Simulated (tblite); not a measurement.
# GFN1-xTB run of GaSiH3F2 (SMILES [F][Ga]([F])[SiH3])

Aim: the vertical singlet–triplet gap of GaSiH3F2 at GFN1-xTB, from 2 runs. The job is set up through a Python script.

The calculation is run with tblite 0.8.0.

11 further runs of the same task are left out: 11 set aside as unsound or not needed.

**1. The molecule**

GaSiH3F2 has 7 atoms, charge 0, and is taken as a singlet. As SMILES, `[F][Ga]([F])[SiH3]`. The shape is that of a PBE0-D4/def2-TZVP optimisation.

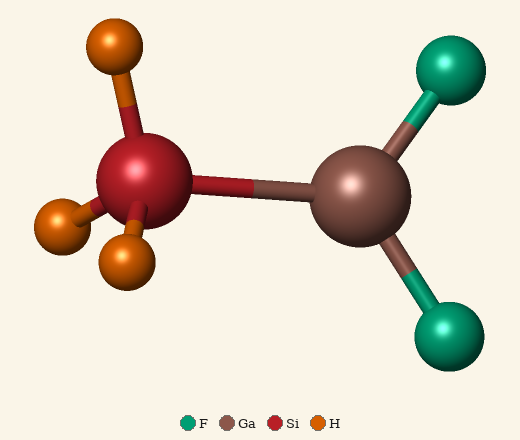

The structure, seen from a chosen angle (fluorine teal, gallium brown, silicon red, hydrogen orange).

**2. Energy and forces at GFN1-xTB**

File job.py:

```python
import json
import numpy as np
from tblite.interface import Calculator

symbols = ["F", "Ga", "F", "Si", "H", "H", "H"]
numbers = np.array([9, 31, 9, 14, 1, 1, 1])
positions = np.array([  # bohr
    [0.638161, -3.244471, 3.858821],
    [1.416917, -1.648219, 1.069585],
    [4.355063, -2.663569, -0.055369],
    [-1.202055, 1.439782, -0.920108],
    [0.361316, 3.012412, -2.632200],
    [-2.395417, 3.022806, 1.061081],
    [-3.173795, 0.081447, -2.381811],
])

calc = Calculator("GFN1-xTB", numbers, positions, charge=0, uhf=0)
calc.set("accuracy", 0.1)
calc.add("spin-polarization", 1.0)
result = calc.singlepoint()

print(f"Energy: {result.get('energy') * 2625.4996:.8f} kJ/mol")
eps = np.atleast_2d(result.get("orbital-energies")) * 27.211386
occ = np.atleast_2d(result.get("orbital-occupations"))
filled = occ.sum(axis=0) if eps.shape[0] == 1 else occ[0]
homo = np.nonzero(filled > 0.5)[0].max()
print("  MO   occupation   energy/eV")
for i in range(max(0, homo - 4), min(eps.shape[1], homo + 5)):
    print(f"{i + 1:4d} {filled[i]:10.4f} {eps[0, i]:12.4f}")
mu = result.get("dipole") * 2.541746
print(f"Dipole moment: {np.linalg.norm(mu):.4f} D, components " + " ".join(f"{c:.4f}" for c in mu))
q = result.get("charges")
g = result.get("gradient")
print("atom     charge      dE/dx        dE/dy        dE/dz   (Eh/bohr)")
for i, s in enumerate(symbols):
    print(f"{s:<2}{i + 1:<3} {q[i]:9.4f} {g[i, 0]:12.7f} {g[i, 1]:12.7f} {g[i, 2]:12.7f}")
print(f"gradient norm {np.linalg.norm(g):.6f} Eh/bohr")
out = {k: np.asarray(result.get(k)).tolist() for k in ("energy", "gradient", "charges", "dipole", "orbital-energies", "orbital-occupations")}
out.update(symbols=symbols, positions=(positions * 0.529177210903).tolist())
json.dump(out, open("results.json", "w"))
```

Command:

```
python job.py
```

What it wrote:

```text
------------------------------------------------------------
  cycle        total energy    energy error   density error
------------------------------------------------------------
      1     -15.00608032212  -1.5044098E+01   3.1040998E-01
      2     -15.15150970337  -1.4542938E-01   1.5233005E-01
      3     -15.15489168284  -3.3819795E-03   6.3370422E-02
      4     -15.15848767520  -3.5959924E-03   4.3825604E-02
      5     -15.16343260282  -4.9449276E-03   6.8993089E-03
      6     -15.16363307965  -2.0047683E-04   1.2448181E-03
      7     -15.16364020588  -7.1262207E-06   3.5939657E-04
      8     -15.16364063440  -4.2852160E-07   1.0311317E-04
      9     -15.16364067563  -4.1230766E-08   1.5322564E-05
     10     -15.16364067658  -9.5429087E-10   6.3567441E-07
------------------------------------------------------------

 total:                                   0.079 sec
Energy: -39812.13253091 kJ/mol
  MO   occupation   energy/eV
   8     1.0000     -13.2584
   9     1.0000     -13.1860
  10     1.0000     -12.9510
  11     1.0000     -12.7818
  12     1.0000     -11.8137
  13     0.0000      -7.3872
  14     0.0000      -6.9710
  15     0.0000      -6.8175
  16     0.0000      -5.5072
Dipole moment: 5.1558 D, components -2.9185 3.5961 -2.2656
atom     charge      dE/dx        dE/dy        dE/dz   (Eh/bohr)
F 1     -0.3685   -0.0012334    0.0004476    0.0006263
Ga2      0.5704    0.0010581   -0.0017222    0.0008214
F 3     -0.3685    0.0004316    0.0007609   -0.0011997
Si4      0.3250   -0.0036676    0.0047604   -0.0029110
H 5     -0.0520    0.0061213    0.0009084   -0.0022058
H 6     -0.0525   -0.0003984    0.0009620    0.0065589
H 7     -0.0538   -0.0023117   -0.0061170   -0.0016901
gradient norm 0.013658 Eh/bohr
```

Wall time 1 s (1 thread of Intel Xeon at 2.50GHz (Skylake/Cascade Lake), shared host); peak memory 0.067 GiB.

**3. The triplet, same level**

File input.xyz:

```xyz
7

F      0.337700    -1.716900     2.042000
Ga     0.749800    -0.872200     0.566000
F      2.304600    -1.409500    -0.029300
Si    -0.636100     0.761900    -0.486900
H      0.191200     1.594100    -1.392900
H     -1.267600     1.599600     0.561500
H     -1.679500     0.043100    -1.260400
```

File xtb_job.py:

```python
import json
import numpy as np
from tblite.interface import Calculator
from tblite.interface import symbols_to_numbers

symbols = list(map(str, np.loadtxt("input.xyz", skiprows=2, usecols=0, dtype=str, ndmin=1)))
numbers = np.array(symbols_to_numbers(symbols))
positions = np.loadtxt("input.xyz", skiprows=2, usecols=(1, 2, 3), ndmin=2) / 0.52917721

calc = Calculator("GFN1-xTB", numbers, positions, charge=0, uhf=2)
calc.set("accuracy", 0.1)
calc.add("spin-polarization", 1.0)
result = calc.singlepoint()

print(f"Total energy: {result.get('energy') * 627.5095:.8f} kcal/mol")
eps = np.atleast_2d(result.get("orbital-energies")) * 27.211386
occ = np.atleast_2d(result.get("orbital-occupations"))
filled = occ.sum(axis=0) if eps.shape[0] == 1 else occ[0]
homo = np.nonzero(filled > 0.5)[0].max()
print(f"HOMO {eps[0, homo]:.4f} eV")
if homo + 1 < eps.shape[1]:
    print(f"LUMO {eps[0, homo + 1]:.4f} eV, gap {eps[0, homo + 1] - eps[0, homo]:.4f} eV")
mu = result.get("dipole") * 2.541746
print(f"|mu|: {np.linalg.norm(mu):.4f} D, components " + " ".join(f"{c:.4f}" for c in mu))
q = result.get("charges")
g = result.get("gradient")
print("atom     charge      dE/dx        dE/dy        dE/dz   (Eh/bohr)")
for i, s in enumerate(symbols):
    print(f"{s:<2}{i + 1:<3} {q[i]:9.4f} {g[i, 0]:12.7f} {g[i, 1]:12.7f} {g[i, 2]:12.7f}")
print(f"gradient norm {np.linalg.norm(g):.6f} Eh/bohr")
out = {k: np.asarray(result.get(k)).tolist() for k in ("energy", "gradient", "charges", "dipole", "orbital-energies", "orbital-occupations")}
out.update(symbols=symbols, positions=(positions * 0.529177210903).tolist())
json.dump(out, open("results.json", "w"))
```

Command:

```
python xtb_job.py
```

What it wrote:

```text
------------------------------------------------------------
  cycle        total energy    energy error   density error
------------------------------------------------------------
      1     -14.82719547395  -1.4865213E+01   3.7747230E-01
      2     -14.99332544349  -1.6612997E-01   1.9958442E-01
      3     -14.99399367874  -6.6823524E-04   9.1903323E-02
      4     -14.99337521753   6.1846121E-04   2.3829150E-02
      5     -14.99477980224  -1.4045847E-03   5.5715720E-03
      6     -14.99478200027  -2.1980363E-06   1.7723029E-03
      7     -14.99478303767  -1.0373980E-06   1.1367313E-03
      8     -14.99478668781  -3.6501341E-06   2.5194712E-04
      9     -14.99478675692  -6.9111266E-08   6.5118553E-05
     10     -14.99478676429  -7.3759736E-09   6.0914748E-06
     11     -14.99478676427   2.0072832E-11   3.8876570E-06
     12     -14.99478676431  -3.2370551E-11   1.1748645E-06
------------------------------------------------------------

 total:                                   0.020 sec
Total energy: -9409.37114508 kcal/mol
HOMO -6.9052 eV
LUMO -6.6363 eV, gap 0.2690 eV
|mu|: 3.5115 D, components -2.5615 1.8015 -1.5888
atom     charge      dE/dx        dE/dy        dE/dz   (Eh/bohr)
F 1     -0.3138    0.0006491   -0.0011698    0.0043877
Ga2      0.5304   -0.0059818   -0.0099909   -0.0043394
F 3     -0.3141    0.0036952    0.0000330    0.0002810
Si4      0.2550   -0.0164510    0.0044040   -0.0055885
H 5     -0.0469    0.0014358    0.0089963   -0.0007865
H 6     -0.0508    0.0053261    0.0066323    0.0010429
H 7     -0.0599    0.0113267   -0.0089048    0.0050027
gradient norm 0.030002 Eh/bohr
```

Wall time 1 s (1 thread of Intel Xeon at 2.50GHz (Skylake/Cascade Lake), shared host); peak memory 0.067 GiB.

**4. Summary of results**

Level: GFN1-xTB.

| quantity | value |
| --- | --- |
| singlet: total energy | -15.16364 Eh |
| singlet: dipole moment | 5.16 D |
| singlet: HOMO energy | -11.81 eV |
| singlet: LUMO energy | -7.39 eV |
| singlet: HOMO–LUMO gap | 4.43 eV |
| singlet: largest force on an atom | 0.347 eV/Å |
| triplet: total energy | -14.99479 Eh |
| triplet: dipole moment | 3.51 D |
| triplet: HOMO energy (as the program lists it) | -6.91 eV |
| triplet: LUMO energy (as the program lists it) | -6.64 eV |
| triplet: largest force on an atom | 0.922 eV/Å |
| vertical energy of the triplet above the singlet | 4.595 eV |

In words: At this shape the triplet lies 4.59 eV (106 kcal/mol) above the singlet. The largest force (singlet) is 0.35 eV/Å: the shape isn't a stationary point for this species at this level. Mulliken charges (singlet) run from -0.37 on F3 to +0.57 on Ga2.
